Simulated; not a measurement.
Geometry relaxation, with input and output: CH$_{8}$FMgNO (part 2 of 2)

CH$_{8}$FMgNO; RKS BLYP-D4/def2-SVP. The input holds or restrains some coordinates. It belongs to a series of runs on one base structure; here: pulled along the bonds that form and break, towards end B.

Geometry of the input (Å):
```
Mg -0.9408  -0.2549  0.0005
N  0.6336  -1.5507  1.4047
C  -0.6434  -0.2055  -2.0524
H  0.2308  1.4293  0.9579
O  -0.9392  1.8847  1.1261
H  1.1116  -0.3460  1.1011
F  1.1897  0.7699  0.6294
H  0.6770  -1.6483  2.4108
H  1.2637  -2.2324  1.0005
H  -0.1750  0.7503  -2.2713
H  0.0579  -0.9984  -2.2918
H  -1.5255  -0.3166  -2.6733
H  -0.9405  2.7186  0.6577
```

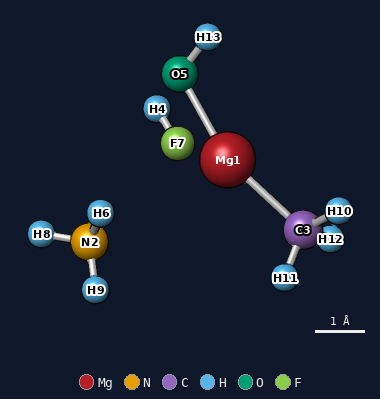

Fig. 1: The geometry at step 8 of the log (ball-and-stick view, seen at a tilt; atoms are numbered from 1 in the order of the input).

**Trajectory as extended XYZ, continued**
```
13
Properties=species:S:1:pos:R:3:forces:R:3 step=2 energy=-12857.45600
Mg   -1.0472   -0.0990   -0.0589    0.7329   1.2817   1.5676
N     0.7297   -1.5773    1.4672   -1.1836   4.8606  -3.0486
C    -0.6470   -0.2047   -2.0553   -0.2571  -0.3038   0.0985
H     0.3576    1.3844    0.9415   -1.1739   0.9165   0.2973
O    -1.0647    1.8693    1.1125    1.2715  -2.2143  -0.5326
H     1.0959   -0.4980    1.1612   -0.4580  -3.2368   1.2314
F     1.1996    0.8792    0.5800    0.1487   0.2952  -0.2593
H     0.6850   -1.6586    2.4396    0.1360  -0.4213   2.2687
H     1.2804   -2.2520    1.0000    0.9627  -1.2776  -0.5170
H    -0.1732    0.7550   -2.2727    0.2211   0.5469  -0.1344
H     0.0610   -1.0024   -2.2924    0.3306  -0.4206  -0.1351
H    -1.5301   -0.3173   -2.6788   -0.4948  -0.0677  -0.5760
H    -0.9471    2.7214    0.6560   -0.2362   0.0412  -0.2606
13
Properties=species:S:1:pos:R:3:forces:R:3 step=3 energy=-12857.15859
Mg   -1.1506    0.0483   -0.0968    0.4082   1.6544   1.5950
N     0.8099   -1.6040    1.5091   -2.1709   1.9837  -1.7631
C    -0.6497   -0.2077   -2.0559   -0.1200  -0.2440  -0.0457
H     0.5237    1.3597    0.9251   -4.8701   2.7842   2.6863
O    -1.2370    1.8625    1.0896    1.0147  -1.2394  -1.1022
H     1.0885   -0.6733    1.2375    0.6694   0.5628   0.0239
F     1.2230    1.0068    0.5236    4.4585  -2.2387  -2.5361
H     0.6876   -1.6669    2.4740    0.0824  -0.6803   2.2124
H     1.2980   -2.2747    0.9906    1.0847  -1.7185  -0.5771
H    -0.1720    0.7590   -2.2741    0.1198   0.3277  -0.1513
H     0.0637   -1.0067   -2.2931    0.1938  -0.3028  -0.0300
H    -1.5345   -0.3181   -2.6856   -0.3519  -0.0485  -0.5241
H    -0.9508    2.7151    0.6560   -0.5187  -0.8407   0.2121
13
Properties=species:S:1:pos:R:3:forces:R:3 step=4 energy=-12857.15416
Mg   -1.2670    0.2006   -0.1343    0.4071   1.3035   1.2537
N     0.8503   -1.6695    1.5523   -1.8541   0.5117  -0.8234
C    -0.6567   -0.2105   -2.0606   -0.1440  -0.0643  -0.0200
H     0.6601    1.3969    0.9662   -2.4402   1.2093   1.7919
O    -1.4249    1.8710    1.0576    1.3651  -0.5873  -1.2385
H     1.1197   -0.7583    1.2893    0.8395   1.6254  -0.4256
F     1.3230    1.1161    0.4154    1.9872  -1.0097  -1.5749
H     0.6905   -1.7130    2.5353    0.2657  -0.7939   0.9766
H     1.3231   -2.3447    0.9896    0.5153  -1.0600   0.1256
H    -0.1715    0.7615   -2.2814    0.0359   0.1026  -0.1870
H     0.0640   -1.0140   -2.2881    0.0252  -0.1577   0.1259
H    -1.5396   -0.3197   -2.7051   -0.1502  -0.0311  -0.4316
H    -0.9711    2.6836    0.6636   -0.8527  -1.0486   0.4272
13
Properties=species:S:1:pos:R:3:forces:R:3 step=5 energy=-12857.37079
Mg   -1.2978    0.2883   -0.1851    0.5512   1.1216   1.2178
N     0.8371   -1.6977    1.5737   -1.0223   1.4331  -0.8284
C    -0.6859   -0.2072   -2.0992   -0.1668  -0.0224  -0.1253
H     0.7920    1.4324    1.1044   -0.2692   0.1407  -0.4985
O    -1.4321    1.8589    1.0724    0.9500  -0.4426  -1.1094
H     1.1890   -0.7616    1.3409    0.2447  -0.1593   0.0111
F     1.3066    1.1741    0.3313   -0.2149  -0.0949   0.5900
H     0.7171   -1.7796    2.5797    0.3819  -0.6111   0.1112
H     1.3199   -2.3953    1.0120    0.1770  -0.3748   0.5070
H    -0.1747    0.7529   -2.3374    0.0160  -0.0441  -0.1797
H     0.0371   -1.0328   -2.2575   -0.0968  -0.0076   0.1114
H    -1.5442   -0.3247   -2.7862    0.0350  -0.0542  -0.2394
H    -1.0642    2.6923    0.6509   -0.5859  -0.8844   0.4322
13
Properties=species:S:1:pos:R:3:forces:R:3 step=6 energy=-12857.60619
Mg   -1.2100    0.3878   -0.2437    0.4507   0.9510   1.3356
N     0.8161   -1.6296    1.6052   -0.6395   1.3042  -0.6534
C    -0.7013   -0.1920   -2.1766   -0.0743   0.0719  -0.1465
H     0.8036    1.4073    1.0838   -0.5520   0.2941   0.0354
O    -1.4229    1.8136    1.1808    0.9625  -0.3065  -1.4254
H     1.3325   -0.7474    1.4515    0.0203  -0.4184  -0.0070
F     1.3221    1.1293    0.3339   -0.0157  -0.1745   0.0747
H     0.7408   -1.8037    2.6080    0.2270  -0.4648  -0.0150
H     1.2150   -2.3651    1.0172    0.1426  -0.2020   0.4320
H    -0.1479    0.7124   -2.5314   -0.0280  -0.1697  -0.0563
H    -0.0149   -1.0627   -2.2452   -0.0602   0.0456   0.0428
H    -1.5534   -0.3513   -2.8652   -0.0035  -0.0642  -0.0960
H    -1.1799    2.7015    0.7814   -0.4298  -0.8668   0.4790
13
Properties=species:S:1:pos:R:3:forces:R:3 step=7 energy=-12857.75586
Mg   -1.0680    0.4792   -0.2933    0.2867   0.7930   1.3184
N     0.8011   -1.6298    1.6155   -0.5499   0.8988  -0.5477
C    -0.7123   -0.1883   -2.2467   -0.0336   0.1416  -0.1171
H     0.8277    1.4548    1.1520   -0.9003   0.4683   0.5524
O    -1.4067    1.7992    1.2118    0.9901  -0.1855  -1.4873
H     1.3481   -0.7651    1.4871    0.0761  -0.2901   0.0225
F     1.3266    1.1377    0.4191    0.2742  -0.3740  -0.5157
H     0.7332   -1.8298    2.6169    0.1607  -0.2964  -0.0332
H     1.2355   -2.3778    1.0655    0.1005  -0.1050   0.3245
H    -0.1703    0.6683   -2.7252   -0.0889  -0.2272   0.0097
H    -0.0475   -1.0777   -2.2981   -0.0385   0.0477   0.0270
H    -1.6155   -0.3934   -2.8594    0.0450  -0.0157  -0.0035
H    -1.2520    2.7226    0.8546   -0.3222  -0.8556   0.4500
13
Properties=species:S:1:pos:R:3:forces:R:3 step=8 energy=-12857.89694
Mg   -0.9077    0.5831   -0.3526    0.0646   0.6081   1.3457
N     0.7965   -1.6247    1.6021   -0.3703   0.4170  -0.4305
C    -0.7225   -0.1789   -2.3019    0.0042   0.1240  -0.0794
H     0.8411    1.5259    1.2142   -1.1167   0.5804   0.8065
O    -1.3986    1.7893    1.2014    1.0374  -0.2195  -1.3840
H     1.4173   -0.8085    1.5338    0.0973  -0.0675   0.0587
F     1.3441    1.1291    0.5315    0.4436  -0.4866  -0.8630
H     0.6904   -1.8559    2.5960    0.0556  -0.1125   0.0175
H     1.2679   -2.3997    1.1188    0.0152  -0.0553   0.1459
H    -0.1998    0.6023   -2.9080   -0.0783  -0.1557   0.0254
H    -0.0929   -1.0939   -2.3342   -0.0104   0.0108   0.0116
H    -1.6807   -0.4094   -2.8170    0.0516   0.0150   0.0386
H    -1.3553    2.7412    0.9156   -0.1938  -0.6583   0.3068
13
Properties=species:S:1:pos:R:3:forces:R:3 step=9 energy=-12857.97297
Mg   -0.7376    0.6831   -0.3852   -0.2622   0.4841   1.2311
N     0.8163   -1.6278    1.5755   -0.2764   0.1670  -0.1945
C    -0.7110   -0.1538   -2.3146    0.0438   0.0407   0.0160
H     0.8402    1.5093    1.2279   -1.2938   0.8980   1.1710
O    -1.3880    1.8135    1.1596    1.1016  -0.4901  -1.2069
H     1.4841   -0.8473    1.5764    0.1103  -0.0443   0.0651
F     1.3448    1.0870    0.5704    0.6375  -0.6309  -1.1929
H     0.6323   -1.8648    2.5608   -0.0015   0.0097  -0.0390
H     1.3135   -2.4317    1.1675   -0.0169   0.0014   0.0076
H    -0.2188    0.5453   -3.0280   -0.0262  -0.0486  -0.0143
H    -0.1294   -1.1008   -2.3328   -0.0068   0.0032  -0.0076
H    -1.7223   -0.3766   -2.7169    0.0120   0.0095   0.0125
H    -1.5241    2.7645    0.9392   -0.0214  -0.3997   0.1520
13
Properties=species:S:1:pos:R:3:forces:R:3 step=10 energy=-12857.99924
Mg   -0.6810    0.7087   -0.4142   -0.2854   0.5451   1.4462
N     0.8141   -1.6235    1.5707   -0.2916   0.1459  -0.2365
C    -0.6919   -0.1481   -2.3291   -0.0245  -0.0040  -0.0061
H     0.9024    1.5898    1.2399   -1.2229   0.9012   1.0579
O    -1.3385    1.8009    1.1569    1.1032  -0.8878  -1.1200
H     1.5005   -0.8608    1.5875    0.1118  -0.0221   0.0633
F     1.2942    1.0668    0.5772    0.7060  -0.7011  -1.1946
H     0.5985   -1.8514    2.5505   -0.0097  -0.0112   0.0049
H     1.2979   -2.4411    1.1758    0.0049  -0.0235   0.0144
H    -0.2188    0.5046   -3.0942    0.0075   0.0084  -0.0095
H    -0.1446   -1.1149   -2.3413    0.0079  -0.0158  -0.0048
H    -1.7279   -0.3536   -2.6747    0.0037  -0.0139  -0.0238
H    -1.6051    2.7227    0.9950   -0.1109   0.0790   0.0086
13
Properties=species:S:1:pos:R:3:forces:R:3 step=11 energy=-12857.99011 accepted=F
Mg   -0.6230    0.7419   -0.4125   -0.3557   0.5240   1.4154
N     0.7943   -1.6544    1.5546   -0.2877   0.0881  -0.2282
C    -0.6839   -0.1419   -2.3169   -0.0340  -0.0085  -0.0231
H     0.9822    1.6245    1.2333   -1.0240   0.8150   0.8443
O    -1.2599    1.8312    1.1664    0.1875   0.4240  -1.4239
H     1.4596   -0.8744    1.5371    0.1682  -0.0026   0.0902
F     1.3495    1.0838    0.5646    0.4965  -0.6196  -0.9491
H     0.5705   -1.8331    2.5438    0.0055   0.0058  -0.0359
H     1.3026   -2.4821    1.2107   -0.0328   0.0481   0.0282
H    -0.2224    0.4911   -3.1042    0.0216   0.0301  -0.0266
H    -0.1480   -1.1150   -2.3295    0.0149  -0.0169   0.0127
H    -1.7286   -0.3443   -2.6408    0.0173   0.0016   0.0090
H    -1.7929    2.6727    0.9934    0.8226  -1.2891   0.2871
13
Properties=species:S:1:pos:R:3:forces:R:3 step=12 energy=-12858.01286
Mg   -0.6650    0.7203   -0.4095   -0.2843   0.5240   1.4198
N     0.8075   -1.6319    1.5657   -0.2998   0.1177  -0.2261
C    -0.6916   -0.1448   -2.3241   -0.0115  -0.0074  -0.0024
H     0.9398    1.6037    1.2247   -1.1510   0.9133   1.0025
O    -1.3001    1.8169    1.1653    0.8661  -0.4558  -1.2344
H     1.4923   -0.8683    1.5753    0.1319  -0.0093   0.0718
F     1.3262    1.0649    0.5703    0.6049  -0.6956  -1.1199
H     0.5837   -1.8441    2.5476   -0.0043   0.0004  -0.0112
H     1.2952   -2.4564    1.1891   -0.0057  -0.0017   0.0135
H    -0.2185    0.5035   -3.0927    0.0135   0.0155  -0.0143
H    -0.1455   -1.1127   -2.3352    0.0063  -0.0053   0.0039
H    -1.7270   -0.3517   -2.6709   -0.0021  -0.0054  -0.0044
H    -1.6971    2.7008    0.9943    0.1360  -0.3903   0.1012
13
Properties=species:S:1:pos:R:3:forces:R:3 step=13 energy=-12858.02213
Mg   -0.6574    0.7234   -0.4095   -0.2877   0.5352   1.4163
N     0.7979   -1.6448    1.5596   -0.2951   0.1311  -0.2262
C    -0.6892   -0.1414   -2.3281    0.0073   0.0052   0.0148
H     0.9859    1.6446    1.1718   -1.0958   0.9788   1.0094
O    -1.2582    1.8255    1.1725    0.9867  -0.8217  -1.2015
H     1.4691   -0.8689    1.5685    0.1258  -0.0141   0.0858
F     1.3418    1.0573    0.5436    0.5522  -0.7733  -1.0977
H     0.5345   -1.8226    2.5387    0.0079   0.0044  -0.0134
H     1.3133   -2.4750    1.2362   -0.0126   0.0051   0.0077
H    -0.2178    0.5098   -3.0962   -0.0001   0.0039  -0.0029
H    -0.1369   -1.1064   -2.3375   -0.0014   0.0063   0.0042
H    -1.7230   -0.3548   -2.6755   -0.0007  -0.0008  -0.0029
H    -1.7601    2.6531    1.0556    0.0135  -0.0600   0.0065
```

The BLYP-D4/def2-SVP relaxation behind this (13 atoms in its input) needed 18 s on 2 threads of Intel Xeon Platinum 8581C (Emerald Rapids), with a peak memory of 0.2 GiB. Launch command: `dft run input.yaml --threads 2 --pin off --max-ram 3072MiB --backend cpu --events-out ev --progress --plain --runs-dir out`. The host was shared with other jobs. The program was a development build.
